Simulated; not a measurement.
# Electroresistance of Re/BeO/Ir, part 7 of 7

Aim: does the conductance of Re/BeO/Ir change when the barrier's polarity is reversed? The lower electrode is Re hcp(0001), the upper one Ir fcc(111); the barrier is BeO wurtzite(0001) (whole bilayers). In the first transport cell, after relaxation, the nearest pair of electrode and barrier is Re–O at 2.18 Å, along the normal, at the lower face and Ir–Be at 2.51 Å, along the normal, at the upper one. All share a net of side 2.77 Å, which strains the lower electrode by +0.0 %, the upper one by +1.2 % and the barrier by +2.2 %, against typed lattice constants near PBE's. The first steps treat the bulk electrodes alone.

PBE DFT, plane waves, PAW files (the session's first sound run).

So far, transmission at the Fermi level (a spin, zone mean): step 5 (transmission over a wide range of energy, polarity O face on the lower …) 9.1e-5; step 6 (conductance, polarity O face on the lower electrode, gap between the electrodes …) 6.7e-5; step 8 (transmission over a wide range of energy, polarity Be face on the lower …) 5.1e-5; step 9 (conductance, polarity Be face on the lower electrode, gap between the …) 8.9e-5. Also channels of the lower lead: step 5 1.31; step 6 1.32; step 8 1.31; step 9 1.32.

**11. A repeat with changed settings**

This step: PBE DFT, plane waves, PAW files; ballistic transmission by layer matching between semi-infinite leads; changed: scf.mixing = {"algorithm": "broyden", "beta": 0.95, "ndim": 1, "preconditioner": "none"}.

System of this step: Re/BeO/Ir. The cell holds 27 atoms: 11 Re, 4 O, 4 Be and 8 Ir. Its edges and angles: a = 2.770 Å, b = 2.770 Å, c = 63.579 Å, α = 90.0°, β = 90.0°, γ = 120.0°. Regions: left electrode, 11 atoms (11 Re); barrier, 8 atoms (4 O and 4 Be); right electrode, 8 atoms (8 Ir). Vacuum lies along c.

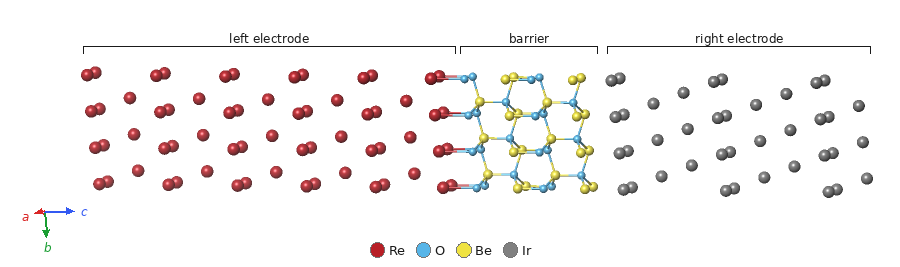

The cell of this step (rhenium red, oxygen blue, beryllium yellow, iridium grey). Bonds to atoms that aren't drawn are left out. 1×3×1 cells are drawn. Some periodic images of atoms are drawn too.

This run repeats an earlier one, its twin (the spectrum run, 8 atomic planes between the electrodes, O face on the lower electrode), with four settings changed (scf.mixing.algorithm, scf.mixing.beta, scf.mixing.ndim, scf.mixing.preconditioner; files written aside). The setting was drawn as a possible misstep, on purpose. Where the input is shown as a difference, that is against the step before, not the twin.

Contents of input.yaml:

```yaml
crystal:
  lattice:
    - [2.77, 0.0, 0.0]
    - [-1.385, 2.3988903685, 0.0]
    - [0.0, 0.0, 63.5785143052]
  atoms:
    - { symbol: Re, position: [0.0, 0.0, 0.1101000877] }
    - { symbol: Re, position: [0.33333333, 0.66666667, 0.1453875312] }
    - { symbol: Re, position: [0.0, 0.0, 0.1806749746] }
    - { symbol: Re, position: [0.33333333, 0.66666667, 0.2159624181] }
    - { symbol: Re, position: [0.0, 0.0, 0.2512498615] }
    - { symbol: Re, position: [0.33333333, 0.66666667, 0.286537305] }
    - { symbol: Re, position: [0.0, 0.0, 0.3218247485] }
    - { symbol: Re, position: [0.33333333, 0.66666667, 0.3571121919] }
    - { symbol: Re, position: [0.0, 0.0, 0.3923996354] }
    - { symbol: Re, position: [0.33333333, 0.66666667, 0.4276870789] }
    - { symbol: Re, position: [0.0, 0.0, 0.4612117573] }
    - { symbol: O, position: [0.0, 0.0, 0.4954817487] }
    - { symbol: Be, position: [0.33333333, 0.66666667, 0.5028591701] }
    - { symbol: O, position: [0.33333333, 0.66666667, 0.5294119873] }
    - { symbol: Be, position: [0.0, 0.0, 0.5373620782] }
    - { symbol: O, position: [0.0, 0.0, 0.5637620952] }
    - { symbol: Be, position: [0.33333333, 0.66666667, 0.5716981249] }
    - { symbol: O, position: [0.33333333, 0.66666667, 0.598177155] }
    - { symbol: Be, position: [0.0, 0.0, 0.606047417] }
    - { symbol: Ir, position: [0.0, 0.0, 0.6455859516] }
    - { symbol: Ir, position: [0.33333333, 0.66666667, 0.6801723227] }
    - { symbol: Ir, position: [0.66666667, 0.33333333, 0.715126921] }
    - { symbol: Ir, position: [0.0, 0.0, 0.7500815193] }
    - { symbol: Ir, position: [0.33333333, 0.66666667, 0.7850361175] }
    - { symbol: Ir, position: [0.66666667, 0.33333333, 0.8199907158] }
    - { symbol: Ir, position: [0.0, 0.0, 0.8549453141] }
    - { symbol: Ir, position: [0.33333333, 0.66666667, 0.8898999123] }
kpoints:
  mp_grid: { grid: [12, 12, 1] }
scf:
  occupations: { method: fermi_dirac, width: 0.1 }
  max_iter: 150
  mixing: { algorithm: broyden, beta: 0.95, ndim: 1, preconditioner: none }
hamiltonian:
  xc: pbe
output:
  transmission:
    kmesh: [18, 18]
    e_range: [-2.5, 2.5]
    de: 0.1
    leads: [[4, 6], [23, 24]]
  dos: { projected: true, e_range: [-6, 5], de: 0.05 }
  write_potential: true
  write_density: true
  volumetric_format: npy
```

Command:

```bash
dft run input.yaml --threads 4 --pin off --max-ram 12288MiB --backend cpu --events-out ev --progress --plain --runs-dir out
```

Numbers of over 12 decimals in the logs are rounded to 6 here.

Output:

```text
Engine: dft, aarch64-unknown-linux-gnu
Pseudopotentials: kind: paw
Pseudopotential: Re, paw, valence charge 15, recommended cutoff 420 eV (normal), Re.paw
Pseudopotential: O, paw, valence charge 6, recommended cutoff 420 eV (normal), O.paw
Pseudopotential: Be, paw, valence charge 2, recommended cutoff 420 eV (normal), Be.paw
Pseudopotential: Ir, paw, valence charge 17, recommended cutoff 420 eV (normal), Ir.paw
Functional definition: PBE
  parameter kappa = 0.804
  parameter beta = 0.066725
  exchange = pbe_x(kappa = kappa, mu = beta*pi^2/3)
  correlation = pbe_c(beta = beta)
Crystal: 27 atoms, lattice volume = 422.475 Å³
Basis set: ecut = 420 eV, 8289 PW (Γ)
Bands: 200, of which v1, the nominal top of the filled ones, is band 167 counted from 1 (166 counted from 0)
Symmetry: 6 space group operations
Space group: P3m1 (ITA 156), of the structure as read, at distance tolerance 7.5e-5 Å
k-points: 19 of 144 (time reversal used)
Non-local potential: Re, projectors of the file, l = 0: 3, l = 1: 2, l = 2: 2, l = 3: 1
Non-local potential: O, projectors of the file, l = 0: 2, l = 1: 2, l = 2: 1
Non-local potential: Be, projectors of the file, l = 0: 2, l = 1: 2, l = 2: 1
Non-local potential: Ir, projectors of the file, l = 0: 3, l = 1: 2, l = 2: 2, l = 3: 1
PAW form: soft (Blöchl's): semilocal exchange-correlation on the pseudo side does not see the compensation charge
PAW one-centre angular grid: Re, 590 points (default); XC on 64 Gauss nodes
PAW one-centre angular grid: O, 110 points (default); XC on 64 Gauss nodes
PAW one-centre angular grid: Be, 110 points (default); XC on 64 Gauss nodes
PAW one-centre angular grid: Ir, 590 points (default); XC on 64 Gauss nodes
Initial density: superposition of atomic densities (neutral atoms: chi_scale 0, normalization atom), corrected by the library's trained network
Initial wavefunctions: pseudopotential atomic-orbital guess
Functional: x = pbe(κ = 0.804, μ = 0.219515), c = pbe(β = 0.066725)
SCF iter   1: F=—  HF=-217683.084913 eV  |F-HF|=—  |Δ(HF+E_count)|=         —  Δρ=4.26e-2  dr2=2.42e3  ethr=1.77e-3  ⟨swp⟩=7.2  Hψ=15478  notcnv=0  defer=21
SCF iter   2: F=—  HF=-414026.580257 eV  |F-HF|=—  |Δ(HF+E_count)|=    1.96e5  Δρ=2.10e0  dr2=5.81e6  ethr=1.77e-3  ⟨swp⟩=46.0  Hψ=259964  notcnv=2587  defer=473  κ⁻¹=1.0e0(r=1)
SCF iter   3: F=—  HF=-234094.012964 eV  |F-HF|=—  |Δ(HF+E_count)|=    1.80e5  Δρ=1.55e0  dr2=2.73e6  ethr=1.77e-3  ⟨swp⟩=46.0  Hψ=168465  notcnv=263  defer=626  κ⁻¹=1.0e0(r=1)
SCF iter   4: F=—  HF=-8452647.290446 eV  |F-HF|=—  |Δ(HF+E_count)|=    8.22e6  Δρ=3.06e0  dr2=1.38e7  ethr=1.77e-3  ⟨swp⟩=46.0  Hψ=248532  notcnv=3205  defer=595  κ⁻¹=1.0e0(r=1)
SCF iter   5: F=—  HF=-2143595.152439 eV  |F-HF|=—  |Δ(HF+E_count)|=    6.31e6  Δρ=2.73e0  dr2=5.08e6  ethr=1.77e-3  ⟨swp⟩=46.0  Hψ=199491  notcnv=3183  defer=617  κ⁻¹=1.0e0(r=1)
```

The job ended after 10 min (4 threads of Arm Neoverse V1, shared host; peak memory 2.5 GiB).

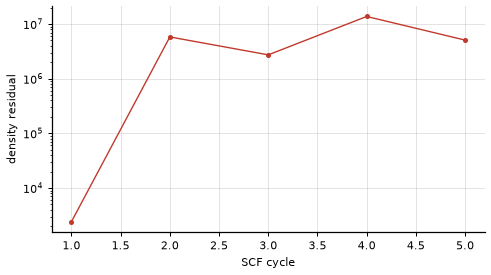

Residual by cycle in this run.

The run was cut off at its time limit.

After 5 cycles the residual stands at 5.1e6.

The fault put into the input: mixing far too strong (scf.mixing).

**12. Results**

| Property | Result |
| --- | --- |
| conductance, O face on the lower electrode | 8.8e10 S/m² |
| conductance, Be face on the lower electrode | 9.8e10 S/m² |

What this shows: The two polarities differ in conductance by a factor of 1.1, which is small. The polarity here is that of growth: the two cells are two junctions, and whether a field could switch one into the other isn't tested. The program's largest error estimate on these conductances is 119 %, from the leads' potential steps, in the run that gave 8.8e10 S/m², so that value may be off by a large factor, and what is derived from it shares the doubt. In 2 of these 2 runs a lead's potential steps by more than 25 meV, which the program flags as too much. No spin-orbit coupling, phonons, disorder or image charges enter; the interfaces are ordered, one cell wide and lattice-matched by strain. Semilocal gaps are too small, which can bring a band edge of the barrier nearer to the Fermi level than it is.

[Logs are printed without paths, hosts, clocks, repeated set-up lines and the standing remarks that a program may print on its own settings, such as how far it seeks lower states.]

[Hosts, paths, dates, database ids (printed as entryN), source tags and the programs' standing remarks are cut or masked in the printed files.]
